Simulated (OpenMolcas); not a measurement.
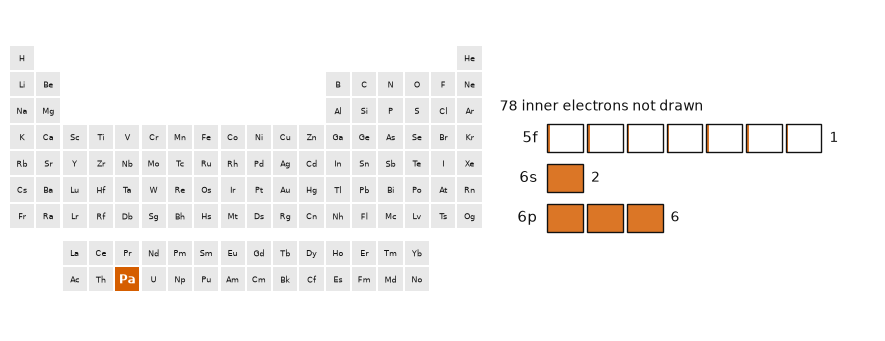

Figure 1. Left, the place of protactinium in the periodic table; right, the outer shells of the leading configuration of the lowest level: a box for each of the 2l + 1 orbitals, shaded by the share of the shell that is filled, with the electron count at the right.

## Run report: Pa⁴⁺ complex, multiconfigurational calculation

Pa⁴⁺ with 6 ligands (Br; octahedron, 2.89 Å), neutralised by 6 outer point charges of +0.33 e, whose field is part of the energies. Computed at this level: state-averaged CASSCF, active space 1 electron in the shell 5f, basis ANO-RCC-VDZP on the metal and ANO-RCC-VDZP on the ligands, DKH2 scalar Hamiltonian, spin-orbit coupling by RASSI with atomic mean-field integrals (OpenMolcas).

**Output (extracts)**
```
--- SEWARD ---
Basis set label: PA.ANO-RCC...8S7P5D3F1G.

      Electronic valence basis set:
      ------------------
      Associated Effective Charge  91.000000 au
      Associated Actual Charge     91.000000 au
      Nuclear Model: Point charge

      Shell  nPrim  nBasis  Cartesian Spherical Contaminant
         s      27       8        X
         p      24       7        X
         d      18       5                 X
         f      14       3                 X
         g       6       1                 X
                  Relativistic Douglas-Kroll-Hess integrals:
                    - DKH order of Hamiltonian: 2
                    - DKH order of Properties : 0
                  Atomic mean-field integrals
--- RASSCF ---
Wave function specifications:
      -----------------------------

      Number of closed shell electrons         302
      Number of electrons in active shells       1
      Max number of holes in RAS1 space          0
      Max nr of electrons in RAS3 space          0
      Number of inactive orbitals              151
      Number of active orbitals                  7
      Number of secondary orbitals              88
      Spin quantum number                      0.5
      State symmetry                             2
Orbital specifications:
      -----------------------

      Symmetry species                           1   2
                                                ag  au
      Frozen orbitals                            0   0
      Inactive orbitals                         75  76
      Active orbitals                            0   7
      RAS1 orbitals                              0   0
      RAS2 orbitals                              0   7
      RAS3 orbitals                              0   0
      Secondary orbitals                        48  40
      Deleted orbitals                           0   0
      Number of basis functions                123 123
      Number of CSFs                             7
      Number of root(s) required                 7
      Iter CI   SX   CI       RASSCF       Energy    max ROT     max BLB   max BLB  Level Ln srch  Step   QN
          iter iter root      energy       change     param      element    value   shift minimum  type update
 Nr of preliminary CI iterations:   1
      Total energies have been shifted. Add               -42000.00 au
        1   1   16    0  -804.03801447    0.00E+00  -7.98E-02   70  87 1  2.62E-01*  0.94   0.00    SX    NO
        2   1   16    0  -804.52103286   -4.83E-01* -6.67E-02   70  87 1  1.78E-01*  0.69   0.00    SX    NO
        3   1   15    0  -804.67322560   -1.52E-01*  3.52E-02   70  87 1  9.11E-02*  0.65   0.00    SX    NO
        4   1   14    0  -804.70999913   -3.68E-02* -1.65E-02   70  87 1  4.39E-02*  0.68   0.00    SX    NO
        5   1   14    0  -804.71983992   -9.84E-03* -1.77E-02   70  87 1  2.33E-02*  0.69   2.21    LS   YES
        6   1   14    0  -804.72408501   -4.25E-03*  3.77E-03   29  91 2 -9.07E-03*  0.70   1.12    QN   YES
        7   1   13    0  -804.72475491   -6.70E-04*  2.42E-03   29  91 2 -4.48E-03*  0.70   1.66    LS   YES
        8   1   13    0  -804.72487899   -1.24E-04* -1.21E-03   20  94 2 -2.58E-03*  0.70   1.02    QN   YES
        9   1   11    0  -804.72495795   -7.90E-05* -7.01E-04   28  90 1 -1.22E-03*  0.70   1.58    LS   YES
       10   1   11    0  -804.72497032   -1.24E-05* -4.82E-04   17  92 1  1.29E-03*  0.70   1.00    QN   YES
       11   1   10    0  -804.72498137   -1.11E-05* -3.69E-04   71  80 2  3.90E-04*  0.70   1.77    LS   YES
       12   1   10    0  -804.72498394   -2.56E-06*  1.57E-04   18  93 1 -6.65E-04*  0.70   1.00    QN   YES
       13   1    9    0  -804.72498526   -1.33E-06* -1.81E-04   70  87 1 -2.26E-04*  0.70   1.49    QN   YES
       14   1    8    0  -804.72498566   -3.97E-07* -4.46E-05   18  95 2 -6.72E-05   0.70   1.20    QN   YES
       15   1    7    0  -804.72498570   -4.48E-08*  2.09E-05   18  93 1  3.47E-05   0.70   1.32    QN   YES
       16   1    7    0  -804.72498571   -9.97E-09   6.89E-06   71 121 2 -8.15E-06   0.70   1.41    QN   YES
      Convergence after 16 iterations
       17   1    7    0  -804.72498571   -1.32E-09   6.89E-06   71  80 2 -5.92E-06   0.70   1.41    QN   YES
      Natural orbitals and occupation numbers for root  1
      sym 2:   0.000000   1.000000   0.000000   0.000000  -0.000000   0.000000   0.000000
      Natural orbitals and occupation numbers for root  2
      sym 2:   1.000000  -0.000000  -0.000000  -0.000000   0.000000   0.000000   0.000000
      Natural orbitals and occupation numbers for root  3
      sym 2:   0.000000   0.000000   0.000000   0.000000   1.000000  -0.000000   0.000000
::    RASSCF root number  1 Total energy: -42804.73105156
::    RASSCF root number  2 Total energy: -42804.72749902
::    RASSCF root number  3 Total energy: -42804.72749902
::    RASSCF root number  4 Total energy: -42804.72749902
::    RASSCF root number  5 Total energy: -42804.72045046
::    RASSCF root number  6 Total energy: -42804.72045046
::    RASSCF root number  7 Total energy: -42804.72045046
--- RASSI ---
SPIN-FREE ENERGIES:
  (Shifted by EMIN (a.u.) =     -42804.7310515624)

 SF State       Relative EMIN(au)   Rel lowest level(eV)    D:o, cm**(-1)

     1             0.0000000000        0.0000000000              0.0000
     2             0.0035525395        0.0966695235            779.6923
     3             0.0035525395        0.0966695235            779.6923
     4             0.0035525395        0.0966695235            779.6923
     5             0.0106011051        0.2884707662           2326.6736
     6             0.0106011051        0.2884707662           2326.6736
     7             0.0106011051        0.2884707662           2326.6736
     Dipole printing threshold changed to   1.00000000E+00
Eigenvalues of complex Hamiltonian:
   -----------------------------------
  (Shifted by EMIN (a.u.) =     -42804.7310515624)

 SO State       Relative EMIN(au)   Rel lowest level(eV)    D:o, cm**(-1)

     1            -0.0136188619        0.0000000000              0.0000
     2            -0.0136188619        0.0000000000              0.0000
     3            -0.0077573839        0.1594989414           1286.4457
     4            -0.0077573839        0.1594989414           1286.4457
     5            -0.0077573837        0.1594989471           1286.4458
     6            -0.0077573837        0.1594989471           1286.4458
     7             0.0133348715        0.7334484500           5915.6607
     8             0.0133348715        0.7334484500           5915.6607
     9             0.0182854232        0.8681598234           7002.1812
    10             0.0182854232        0.8681598234           7002.1812
    11             0.0182854234        0.8681598283           7002.1812
    12             0.0182854234        0.8681598283           7002.1812
    13             0.0216888450        0.9607716496           7749.1460
    14             0.0216888450        0.9607716496           7749.1460
Weights of the five most important spin-orbit-free states for each spin-orbit state.

 SO State  Total energy (au)           Spin-free states, spin, and weights
 -------------------------------------------------------------------------------------------------------
    1        -0.013619       1 0.5  0.4947    2 0.5  0.1684    4 0.5  0.1684    3 0.5  0.1684    6 0.5  0.0000
    2        -0.013619       1 0.5  0.4947    2 0.5  0.1684    4 0.5  0.1684    3 0.5  0.1684    6 0.5  0.0000
    3        -0.007757       3 0.5  0.3087    5 0.5  0.2661    6 0.5  0.2411    4 0.5  0.0957    2 0.5  0.0876
    4        -0.007757       3 0.5  0.3087    5 0.5  0.2661    6 0.5  0.2411    4 0.5  0.0957    2 0.5  0.0876
    5        -0.007757       7 0.5  0.3379    2 0.5  0.2404    4 0.5  0.2323    6 0.5  0.0975    5 0.5  0.0725
    6        -0.007757       7 0.5  0.3379    2 0.5  0.2404    4 0.5  0.2323    6 0.5  0.0975    5 0.5  0.0725
    7         0.013335       1 0.5  0.5053    3 0.5  0.1649    4 0.5  0.1649    2 0.5  0.1649    6 0.5  0.0000
    8         0.013335       1 0.5  0.5053    3 0.5  0.1649    4 0.5  0.1649    2 0.5  0.1649    6 0.5  0.0000
    9         0.018285       7 0.5  0.3273    2 0.5  0.2479    4 0.5  0.2401    6 0.5  0.0940    5 0.5  0.0708
   10         0.018285       7 0.5  0.3273    2 0.5  0.2479    4 0.5  0.2400    6 0.5  0.0940    5 0.5  0.0708
   11         0.018285       3 0.5  0.3186    5 0.5  0.2573    6 0.5  0.2341    4 0.5  0.0986    2 0.5  0.0907
   12         0.018285       3 0.5  0.3186    5 0.5  0.2573    6 0.5  0.2341    4 0.5  0.0986    2 0.5  0.0907
```

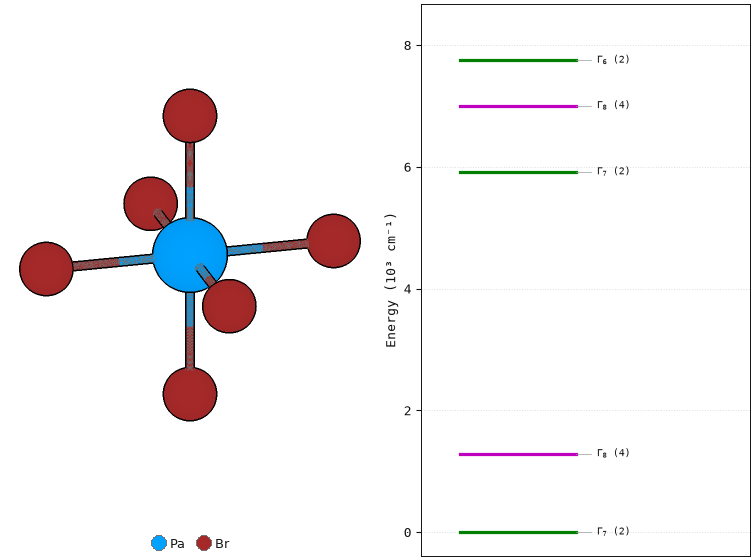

Figure 2. Pa⁴⁺ (5f) with 6 ligands, Br⁻, at 2.89 Å (arrangement: octahedron, Oh), neutralised by outer point charges of +0.33 e, and its levels. Labels give the representation in O, Td, D4 or D3 as the site allows (double group for half-integer spin) where it could be assigned and, in brackets, the degeneracy; spin-free states, where drawn, share the zero of the spin-orbit levels. The ground level is Γ₇, a Kramers doublet, 100 % from states of spin multiplicity 2, effective J = 2.55, with |mJ| = 3/2 the largest share (83 %). Its principal g values are 1.31, 1.31 and 1.31, isotropic. The next level lies at 1,290 cm⁻¹ (Γ₈). The lowest J multiplet spreads over 1,290 cm⁻¹. The active orbitals hold 96 to 100 % metal character (Löwdin), and the Mulliken charge of the metal is +1.71.

**The input**
```
&GATEWAY
Coord
7

Pa 0.0 0.0 0.0
Br 2.890000 0.000000 0.000000
Br 0.000000 2.890000 0.000000
Br -2.890000 0.000000 0.000000
Br 0.000000 -2.890000 0.000000
Br 0.000000 0.000000 2.890000
Br 0.000000 0.000000 -2.890000
Basis=Pa.ANO-RCC-VDZP,Br.ANO-RCC-VDZP
Group=XYZ
NoMove
AngMom=0.0 0.0 0.0
AMFI
RICD
XField
3 Angstrom 0
5.690000 0.000000 0.000000 0.333333
0.000000 5.690000 0.000000 0.333333
0.000000 0.000000 5.690000 0.333333
&SEWARD
&RASSCF
FileOrb=start.orb
Symmetry=2
Spin=2
nActEl=1 0 0
Inactive=75 76
Ras2=0 7
CIRoot=7 7 1
SDav=7
CIMx=300
Iter=150 100
PrWF=0.3
OrbListing=Nothing
MaxOrb=0
LevShft=1.0
>>> COPY $Project.JobIph JOB001
&RASSI
NrOfJobIphs=1 7
1 2 3 4 5 6 7
IphNames
JOB001
EJob
SpinOrbit
DIPRint=1.0
SOCoupling=1000.0
Subsets=2
Property=9
'ANGMOM' 1 'ANGMOM' 2 'ANGMOM' 3 'MLTPL  1' 1 'MLTPL  1' 2 'MLTPL  1' 3
'AMFI' 1 'AMFI' 2 'AMFI' 3
SOProperty=3
'ANGMOM' 1 'ANGMOM' 2 'ANGMOM' 3
```

The file start.orb holds starting orbitals from an earlier step. A driver script formed the levels outside the program, from RASSI's spin-orbit matrix and the active-space energies, averaged over the components of each term or state.

Run as:
```bash
OMP_NUM_THREADS=1 MOLCAS_MEM=2457 MOLCAS_PROJECT=a pymolcas a.inp > a.log  # once for each step of the input, in one work folder
```

**Key numbers**

```tsv
quantity	value
outcome	converged
energy of the lowest spin-free term	−42804.73105 hartree
energy of the lowest spin-orbit level	−42804.74467 hartree
largest spread among components of a term	0.0 cm⁻¹
hardware	1 thread of Arm Neoverse V2, 24 GiB of memory available, shared host
wall time	62 s
peak memory	1.3 GiB
```

**Remarks**

To bear in mind: covalent bonds, ligand orbitals missing from the active space; distances are set from ionic radii, not optimised.
